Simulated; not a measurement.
**Molecular dynamics of C$_{3}$H$_{6}$AlClF$_{2}$ (part 3 of 3)**

C$_{3}$H$_{6}$AlClF$_{2}$; UKS BLYP/STO-3G. It belongs to a series of runs on one base structure; here: dynamics from the start.

Geometry of the input (Å):
```
C  -1.2689  0.0230  -1.0979
C  -0.8198  0.7986  0.1123
F  -1.6981  0.9134  1.1523
Cl 0.5097  -1.5806  2.4826
C  0.5945  1.0363  0.3615
Al 1.3079  -0.9165  0.6225
F  0.4903  -1.7640  -0.6330
H  -2.3521  -0.1990  -1.0950
H  -0.9584  0.5140  -2.0417
H  -0.5550  -0.9754  -0.9898
H  0.8227  1.6581  1.2461
H  1.1456  1.3559  -0.5438
H  2.8019  -0.8987  0.4386
```

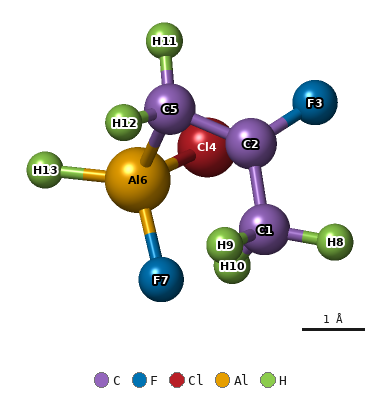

The geometry at step 92 of the log (ball-and-stick view, seen at a tilt; atoms are numbered from 1 in the order of the input).

**Trajectory as extended XYZ, continued**
```
13
Properties=species:S:1:pos:R:3:forces:R:3 step=65 time_fs=32.5 energy=-27425.78482 temperature=416.6
C    -1.1918   -0.1098   -1.0946   -0.1169   1.3980   0.0021
C    -0.8012    0.7525    0.1132   -0.9299  -0.3671  -0.7544
F    -1.7262    0.8200    1.1724    1.3766  -0.0519  -1.4328
Cl    0.5006   -1.5403    2.4874    0.1512   0.2597  -0.5141
C     0.6146    1.1354    0.3270   -1.3956  -1.0113  -1.1385
Al    1.2858   -0.7961    0.6162    1.2639   0.0008   0.7879
F     0.5525   -1.7140   -0.6327    0.6971  -1.0103   0.0252
H    -2.2766   -0.2138   -1.1872   -0.4573  -0.4543   0.1387
H    -0.7737    0.1869   -2.0968   -0.1229   0.6144   0.7612
H    -0.4899   -1.1129   -0.9400   -0.4229   0.0054   0.3072
H     0.6885    1.8005    1.1541    0.6234   0.9677   1.5298
H     1.0952    1.5442   -0.5911   -0.0901  -0.2887   0.1905
H     2.8092   -0.7769    0.4171   -0.5765  -0.0623   0.0971
13
Properties=species:S:1:pos:R:3:forces:R:3 step=68 time_fs=34.0 energy=-27425.67023 temperature=381.7
C    -1.1931   -0.1028   -1.0866   -1.1797   0.7047  -1.0906
C    -0.7970    0.7463    0.1177   -1.2894  -0.3429  -0.8610
F    -1.7301    0.8223    1.1773    1.5137  -0.0797  -1.5585
Cl    0.5018   -1.5354    2.4841    0.0089   0.1657  -0.3201
C     0.6092    1.1318    0.3202   -1.0144  -0.5315  -0.7272
Al    1.2766   -0.7978    0.6228    1.1656   0.2762   1.0431
F     0.5618   -1.7130   -0.6250    0.5409  -1.1646  -0.2494
H    -2.3290   -0.2239   -1.1509    1.3461  -0.1802   0.0472
H    -0.7468    0.1437   -2.1402   -0.7884   0.5510   1.9198
H    -0.4811   -1.1345   -0.9418   -0.5988   0.3540   0.4232
H     0.6769    1.8132    1.1513    0.6627   0.6231   1.0372
H     1.0875    1.5275   -0.6120   -0.1657  -0.3017   0.4109
H     2.7864   -0.7709    0.4891   -0.2014  -0.0739  -0.0745
13
Properties=species:S:1:pos:R:3:forces:R:3 step=71 time_fs=35.5 energy=-27425.58212 temperature=355.7
C    -1.1991   -0.0972   -1.0791   -1.6650  -0.0285  -1.1267
C    -0.7937    0.7415    0.1196   -1.7658  -0.2930  -0.7411
F    -1.7320    0.8225    1.1823    1.6325  -0.1006  -1.6661
Cl    0.5034   -1.5283    2.4792   -0.1601   0.0498  -0.0492
C     0.6004    1.1266    0.3113   -0.4352   0.7346   0.8161
Al    1.2690   -0.7998    0.6311    0.9479   0.4864   1.1347
F     0.5697   -1.7147   -0.6143    0.3492  -1.2393  -0.4743
H    -2.3609   -0.2349   -1.1217    2.1177   0.0004  -0.0576
H    -0.7397    0.1116   -2.1400   -0.9499   0.6839   1.9823
H    -0.4849   -1.1524   -0.9310   -0.6538   0.5990   0.4561
H     0.6860    1.8350    1.1838    0.4715  -0.5679  -0.5248
H     1.0784    1.5119   -0.6270   -0.1577  -0.2562   0.4754
H     2.7602   -0.7594    0.5627    0.2686  -0.0686  -0.2246
13
Properties=species:S:1:pos:R:3:forces:R:3 step=75 time_fs=37.5 energy=-27425.65860 temperature=396.8
C    -1.2122   -0.0926   -1.0750   -1.4886  -0.6831   0.4780
C    -0.7934    0.7358    0.1152   -2.1518  -0.0280  -0.2341
F    -1.7305    0.8258    1.1842    1.6720  -0.1538  -1.7620
Cl    0.5066   -1.5176    2.4680   -0.4202  -0.1232   0.4270
C     0.5853    1.1239    0.3034    0.0656   1.1758   1.7517
Al    1.2614   -0.8005    0.6425    0.7921   0.5795   0.8660
F     0.5830   -1.7195   -0.6032   -0.0211  -1.0675  -0.6223
H    -2.3499   -0.2276   -1.0996    1.4568  -0.0841  -0.1663
H    -0.7603    0.0848   -2.0780   -0.3253   1.0899   0.2890
H    -0.5080   -1.1491   -0.9022   -0.4916   0.4869   0.3995
H     0.7144    1.8268    1.2119    0.1636  -1.0597  -1.3260
H     1.0609    1.4981   -0.6299    0.0385  -0.1329   0.2323
H     2.7351   -0.7547    0.6408    0.7102   0.0002  -0.3328
13
Properties=species:S:1:pos:R:3:forces:R:3 step=78 time_fs=39.0 energy=-27425.72442 temperature=384.5
C    -1.2252   -0.0941   -1.0687   -0.3293  -0.8655   2.3305
C    -0.7986    0.7314    0.1105   -2.0477   0.3219   0.3456
F    -1.7280    0.8292    1.1831    1.5680  -0.1891  -1.7203
Cl    0.5085   -1.5110    2.4608   -0.5941  -0.2310   0.7724
C     0.5737    1.1233    0.3024    0.1068   0.5357   0.9779
Al    1.2557   -0.8014    0.6496    1.0348   0.5371   0.5380
F     0.5958   -1.7251   -0.5978   -0.3523  -0.8284  -0.6571
H    -2.3053   -0.2184   -1.0835   -0.6080  -0.3775  -0.2366
H    -0.7907    0.0911   -2.0165    0.5725   1.4201  -1.7749
H    -0.5364   -1.1312   -0.8768   -0.2191   0.1628   0.2735
H     0.7385    1.7934    1.1900    0.0793  -0.4421  -0.5624
H     1.0506    1.4882   -0.6275    0.1414  -0.1219   0.0656
H     2.7329   -0.7661    0.6737    0.6478   0.0779  -0.3522
13
Properties=species:S:1:pos:R:3:forces:R:3 step=82 time_fs=41.0 energy=-27425.67297 temperature=385.2
C    -1.2394   -0.0997   -1.0512    1.6865  -0.5899   1.9910
C    -0.8120    0.7263    0.1012   -1.2967   1.0535   1.2750
F    -1.7185    0.8346    1.1756    1.1429  -0.2021  -1.3570
Cl    0.5111   -1.5021    2.4552   -0.7968  -0.3486   1.1878
C     0.5585    1.1282    0.3019   -0.1244  -0.9218  -1.1700
Al    1.2495   -0.8024    0.6592    1.7787   0.3434  -0.1407
F     0.6090   -1.7360   -0.5979   -0.6027  -0.4165  -0.4029
H    -2.2685   -0.2214   -1.0661   -3.0688  -0.6577  -0.2865
H    -0.8134    0.1470   -1.9815    0.6919   1.1846  -2.0407
H    -0.5855   -1.1051   -0.8333    0.3066  -0.3691  -0.1010
H     0.7567    1.7365    1.1569    0.2474   0.9388   1.1999
H     1.0520    1.4816   -0.6283    0.0501  -0.2096   0.2012
H     2.7583   -0.8024    0.6975   -0.0149   0.1951  -0.3561
13
Properties=species:S:1:pos:R:3:forces:R:3 step=85 time_fs=42.5 energy=-27425.78700 temperature=429.9
C    -1.2460   -0.1050   -1.0344    0.6473  -0.1271  -0.7485
C    -0.8238    0.7258    0.0960   -0.7089   1.5067   1.7738
F    -1.7096    0.8354    1.1701    0.6967  -0.1614  -0.9000
Cl    0.5121   -1.4965    2.4514   -0.9310  -0.4419   1.4785
C     0.5455    1.1303    0.3007    0.1869  -0.9396  -1.4868
Al    1.2473   -0.8029    0.6672    2.3125   0.2199  -0.7001
F     0.6162   -1.7445   -0.5993   -0.6253  -0.1732  -0.1188
H    -2.3091   -0.2292   -1.0610   -1.4214  -0.3996  -0.2198
H    -0.8189    0.2195   -2.0075   -0.2168   0.1587   0.1425
H    -0.6184   -1.1009   -0.7997    0.6283  -0.5540  -0.4632
H     0.7734    1.7171    1.1623    0.1100   0.9850   1.2519
H     1.0605    1.4882   -0.6240   -0.1228  -0.3309   0.3538
H     2.7844   -0.8179    0.7129   -0.5554   0.2575  -0.3634
13
Properties=species:S:1:pos:R:3:forces:R:3 step=88 time_fs=44.0 energy=-27425.71077 temperature=336.2
C    -1.2535   -0.1089   -1.0186   -0.9615  -0.0001  -2.6624
C    -0.8325    0.7277    0.0930   -0.2619   1.6603   1.8958
F    -1.7005    0.8345    1.1645    0.2693  -0.0726  -0.3875
Cl    0.5148   -1.4907    2.4464   -1.0659  -0.5558   1.7766
C     0.5355    1.1318    0.2962    0.7456  -0.1656   0.1111
Al    1.2487   -0.8028    0.6754    2.6441   0.2216  -1.1983
F     0.6234   -1.7512   -0.6012   -0.6359  -0.0060   0.0958
H    -2.3746   -0.2301   -1.0473    0.7918  -0.1197  -0.1572
H    -0.8204    0.2844   -2.0305   -0.8506  -0.7387   1.6140
H    -0.6318   -1.1175   -0.7798    0.6836  -0.3357  -0.6948
H     0.7899    1.7339    1.1884   -0.3683   0.0794  -0.0259
H     1.0739    1.4876   -0.6054   -0.0901  -0.2603   0.0075
H     2.8052   -0.8278    0.7237   -0.9001   0.2930  -0.3747
13
Properties=species:S:1:pos:R:3:forces:R:3 step=92 time_fs=46.0 energy=-27425.50421 temperature=348.9
C    -1.2678   -0.1115   -1.0093   -1.8042  -0.2465  -2.8296
C    -0.8481    0.7335    0.0968    0.7089   1.2782   0.7612
F    -1.6865    0.8358    1.1508   -0.7002   0.1051   0.8326
Cl    0.5176   -1.4822    2.4421   -1.2143  -0.6966   2.0836
C     0.5250    1.1288    0.2921    0.9176   0.5187   2.4420
Al    1.2525   -0.8002    0.6855    2.5753   0.3459  -1.6676
F     0.6315   -1.7591   -0.6031   -0.6826   0.1457   0.2736
H    -2.4327   -0.2277   -1.0139    2.0370  -0.0290  -0.2313
H    -0.8526    0.3430   -2.0227   -0.9465  -1.2103   1.8505
H    -0.6205   -1.1587   -0.7727    0.4792   0.3843  -0.8520
H     0.7851    1.7698    1.2199   -0.7771  -0.9206  -1.3094
H     1.0874    1.4843   -0.5622    0.2583   0.0351  -0.9624
H     2.8055   -0.8284    0.7345   -0.8513   0.2900  -0.3911
13
Properties=species:S:1:pos:R:3:forces:R:3 step=95 time_fs=47.5 energy=-27425.57916 temperature=433.4
C    -1.2863   -0.1120   -1.0102   -1.3674  -0.7246  -1.0481
C    -0.8578    0.7381    0.1013    1.4231   0.7735  -0.4261
F    -1.6747    0.8388    1.1410   -1.5202   0.2425   1.8974
Cl    0.5183   -1.4764    2.4401   -1.2775  -0.7720   2.2033
C     0.5195    1.1290    0.2947    0.9839   0.4885   2.5471
Al    1.2612   -0.7961    0.6929    1.8318   0.4342  -1.9436
F     0.6349   -1.7622   -0.6052   -0.6492   0.2795   0.4019
H    -2.4329   -0.2307   -0.9887    1.5558  -0.0955  -0.3302
H    -0.8967    0.3617   -1.9586   -0.4393  -0.7820   0.3114
H    -0.5977   -1.1825   -0.7817    0.2620   0.8204  -0.8299
H     0.7754    1.7786    1.2168   -0.7974  -0.9583  -1.2349
H     1.1050    1.4828   -0.5410    0.2183   0.0527  -1.1489
H     2.7795   -0.8063    0.7448   -0.2239   0.2410  -0.3995
13
Properties=species:S:1:pos:R:3:forces:R:3 step=99 time_fs=49.5 energy=-27425.53783 temperature=312.8
C    -1.3130   -0.1158   -1.0094   -0.1707  -1.6435   1.9521
C    -0.8610    0.7425    0.1028    1.5515   0.1811  -1.1383
F    -1.6647    0.8447    1.1333   -2.1192   0.3737   2.7161
Cl    0.5198   -1.4704    2.4404   -1.2622  -0.8158   2.2093
C     0.5122    1.1303    0.3049    1.4617  -0.2856  -0.2728
Al    1.2729   -0.7916    0.6987    0.7605   0.4283  -2.2043
F     0.6386   -1.7637   -0.6107   -0.5094   0.4785   0.5753
H    -2.4094   -0.2500   -0.9615    0.0435  -0.2311  -0.3564
H    -0.9478    0.3727   -1.8642    0.5269   0.4675  -2.6904
H    -0.5664   -1.1835   -0.8009   -0.0140   0.9760  -0.7389
H     0.7568    1.7432    1.1780   -0.3697   0.2591   0.4450
H     1.1314    1.4775   -0.5527   -0.5421  -0.3505  -0.1269
H     2.7488   -0.7401    0.7466    0.6432   0.1623  -0.3699
13
Properties=species:S:1:pos:R:3:forces:R:3 step=102 time_fs=51.0 energy=-27425.49115 temperature=314.7
C    -1.3288   -0.1238   -1.0031    1.5908  -1.0341   1.5373
C    -0.8611    0.7456    0.1049    1.4981  -0.1524  -1.5321
F    -1.6621    0.8475    1.1279   -2.4401   0.4729   3.1712
Cl    0.5200   -1.4661    2.4427   -1.1784  -0.7941   2.0989
C     0.5085    1.1307    0.3127    1.4792  -1.0021  -2.1628
Al    1.2816   -0.7894    0.6995   -0.0584   0.2699  -2.3079
F     0.6418   -1.7620   -0.6188   -0.3213   0.6583   0.7081
H    -2.3918   -0.2857   -0.9458   -1.0956  -0.3515  -0.2618
H    -0.9728    0.3862   -1.8576    0.2781   0.3448  -2.4699
H    -0.5398   -1.1514   -0.8305   -0.2081   0.7274  -0.5647
H     0.7389    1.7251    1.1586    0.0283   1.1677   1.6261
H     1.1353    1.4618   -0.5699   -0.8569  -0.4582   0.4746
H     2.7287   -0.6910    0.7307    1.2843   0.1511  -0.3168
13
Properties=species:S:1:pos:R:3:forces:R:3 step=105 time_fs=52.5 energy=-27425.63725 temperature=438.7
C    -1.3426   -0.1330   -0.9976    2.6270   0.3759  -0.5096
C    -0.8615    0.7489    0.1035    1.2975  -0.2674  -1.4748
F    -1.6626    0.8541    1.1275   -2.4263   0.4960   3.1476
Cl    0.5192   -1.4615    2.4453   -1.0517  -0.7436   1.9182
C     0.5105    1.1300    0.3194    1.1253  -1.1505  -2.4009
Al    1.2883   -0.7870    0.6963   -0.1928   0.1633  -2.2212
F     0.6448   -1.7573   -0.6263   -0.1406   0.7940   0.7407
H    -2.4002   -0.3334   -0.9309   -1.0131  -0.3275  -0.1762
H    -0.9997    0.4107   -1.9045   -0.5355  -0.6327  -0.5230
H    -0.5043   -1.1014   -0.8685   -0.4239   0.2816  -0.3705
H     0.7260    1.7260    1.1686    0.1262   1.2081   1.5085
H     1.1132    1.4407   -0.5857   -0.6782  -0.3032   0.6296
H     2.7316   -0.6430    0.7060    1.2861   0.1061  -0.2684
13
Properties=species:S:1:pos:R:3:forces:R:3 step=109 time_fs=54.5 energy=-27425.76769 temperature=477.8
C    -1.3487   -0.1443   -0.9912    1.8532   1.3775  -2.6242
C    -0.8573    0.7554    0.0966    0.7692  -0.1634  -0.7297
F    -1.6691    0.8660    1.1294   -1.8965   0.4409   2.4534
Cl    0.5155   -1.4565    2.4489   -0.8711  -0.6562   1.6395
C     0.5228    1.1287    0.3232    0.2380  -0.1110   0.4960
Al    1.2962   -0.7892    0.6882    0.5369   0.2334  -1.8918
F     0.6514   -1.7447   -0.6331    0.0390   0.7998   0.6117
H    -2.4274   -0.4009   -0.9276    0.2825  -0.0516  -0.0097
H    -1.0547    0.4137   -1.9853   -0.9308  -1.2931   1.3744
H    -0.4698   -1.0285   -0.9228   -0.5120  -0.4185  -0.0778
H     0.7116    1.7635    1.2394   -0.1742  -0.3369  -0.9476
H     1.0671    1.4109   -0.5885    0.2240   0.2453  -0.0898
H     2.7678   -0.5793    0.6808    0.4418  -0.0662  -0.2044
13
Properties=species:S:1:pos:R:3:forces:R:3 step=112 time_fs=56.0 energy=-27425.70782 temperature=464.0
C    -1.3487   -0.1517   -0.9925    1.4897   1.6119  -3.1182
C    -0.8488    0.7561    0.0874   -0.0365   0.0196   0.2500
F    -1.6771    0.8733    1.1334   -1.1427   0.3246   1.4827
Cl    0.5113   -1.4550    2.4506   -0.7615  -0.6163   1.4935
C     0.5356    1.1265    0.3284   -0.6877   0.1340   1.9555
Al    1.3000   -0.7919    0.6846    1.4146   0.4441  -1.6552
F     0.6566   -1.7312   -0.6365    0.1265   0.7205   0.4584
H    -2.4241   -0.4468   -0.9379    0.5267  -0.0111   0.2300
H    -1.1125    0.3877   -2.0188   -0.7159  -1.1251   1.6788
H    -0.4397   -0.9774   -0.9570   -0.5459  -0.9119   0.0612
H     0.6956    1.7952    1.2681   -0.1603  -0.9563  -1.8208
H     1.0407    1.3932   -0.5808    0.9262   0.6306  -0.8901
H     2.8092   -0.5401    0.6536   -0.4329  -0.2645  -0.1259
13
Properties=species:S:1:pos:R:3:forces:R:3 step=116 time_fs=58.0 energy=-27425.81049 temperature=449.1
C    -1.3457   -0.1613   -1.0015    1.6289   1.2702  -1.9673
C    -0.8377    0.7531    0.0760   -1.0118   0.1676   1.4156
F    -1.6906    0.8832    1.1439   -0.0856   0.1156   0.1323
Cl    0.5052   -1.4517    2.4558   -0.6273  -0.5630   1.3036
C     0.5516    1.1255    0.3375   -1.2310  -0.2383   0.4548
Al    1.3044   -0.7961    0.6822    1.7618   0.6697  -1.3798
F     0.6586   -1.7117   -0.6392    0.2356   0.4764   0.2559
H    -2.3875   -0.4978   -0.9456   -0.1820  -0.2629   0.5908
H    -1.2029    0.3351   -2.0021   -0.0851  -0.1847   0.3696
H    -0.4129   -0.9472   -0.9960   -0.5852  -1.0791   0.2091
H     0.6582    1.8036    1.2426    0.2119  -0.4926  -1.1367
H     1.0360    1.3839   -0.6045    0.7586   0.5437  -0.2286
H     2.8274   -0.5050    0.6143   -0.7887  -0.4227  -0.0193
13
Properties=species:S:1:pos:R:3:forces:R:3 step=119 time_fs=59.5 energy=-27425.78217 temperature=442.2
C    -1.3400   -0.1668   -1.0136    1.9159   0.4274   0.0134
C    -0.8314    0.7515    0.0666   -1.5995   0.1736   2.0001
F    -1.7050    0.8892    1.1521    0.6738  -0.0519  -0.8069
Cl    0.4997   -1.4503    2.4613   -0.4941  -0.4867   1.0718
C     0.5606    1.1237    0.3417   -1.2168  -0.6451  -1.5905
Al    1.3074   -0.7987    0.6776    1.5587   0.7734  -1.0276
F     0.6595   -1.6980   -0.6394    0.2592   0.1570   0.0445
H    -2.3508   -0.5298   -0.9447   -0.9879  -0.5591   0.8794
H    -1.2716    0.2917   -1.9755    0.4128   0.9198  -1.6326
H    -0.4054   -0.9604   -1.0196   -0.6328  -0.7526   0.2882
H     0.6316    1.8006    1.2043    0.4583   0.2814  -0.0055
H     1.0526    1.4013   -0.6255    0.2543   0.2088   0.7237
H     2.8164   -0.4939    0.5804   -0.6020  -0.4461   0.0419
```

**Key numbers**

| quantity | value |
| --- | --- |
| outcome | finished |
| mean temperature over the second half | 400 K |
| trajectory | 119 steps, 59.5 fs |
| ensemble | nvt_langevin |
| temperature in the input | 700.0 K |
| time step | 0.5 fs |
| potential energy (last step) | −27425.7825 eV |
| mean-field energy (last step) | −27425.7825 eV |
| largest force (length of the vector) (last step) | 2.567 eV/Å |
| hardware | 1 thread of Arm Neoverse V2, 24 GiB of memory available, shared host |
| wall time | 9.3 min |
| peak memory | 0.13 GiB |

**Notes**

So short a trajectory is not equilibrated. The logged temperature at the start can lie below the typed one, since it is counted over all degrees of freedom. The mean temperature stays far from the 700 K of the thermostat over the second half: the run isn't equilibrated.
